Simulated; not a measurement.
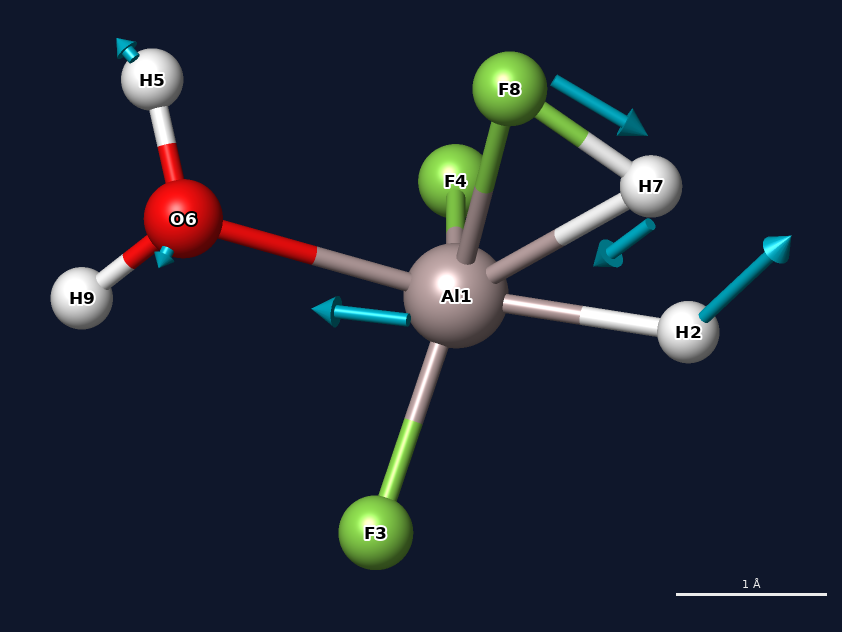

Arrows show the forces on the atoms, 0.7 Å of arrow for 1 eV/Å; forces under a tenth of the largest aren't drawn. Level of theory: PBE0-D4/def2-SVP.

**On which atom is the force largest, and how large is it?**

On H2: 1.48 eV/Å.

**Which bond do the forces act along most?**

Al1–H2, now 1.631 Å: the forces push its atoms apart, so a first step downhill lengthens it.

List the force components in the frame of the picture (x right, y up, z towards the viewer), in eV/Å.

```csv
atom,Fx,Fy,Fz
Al1,−0.93,0.11,−0.35
H2,0.84,0.78,0.94
F3,0.00,−0.01,0.01
F4,0.00,0.01,0.00
H5,−0.17,0.20,−0.07
O6,−0.09,−0.18,0.06
H7,−0.55,−0.41,−0.49
F8,0.90,−0.53,−0.11
H9,0.01,0.03,0.01
```

Timing: a run of the PBE0-D4/def2-SVP calculation behind this (9 atoms in its input) took 33 s of wall time on 4 threads of Arm Neoverse V2. The host was shared, and the program was a development build.
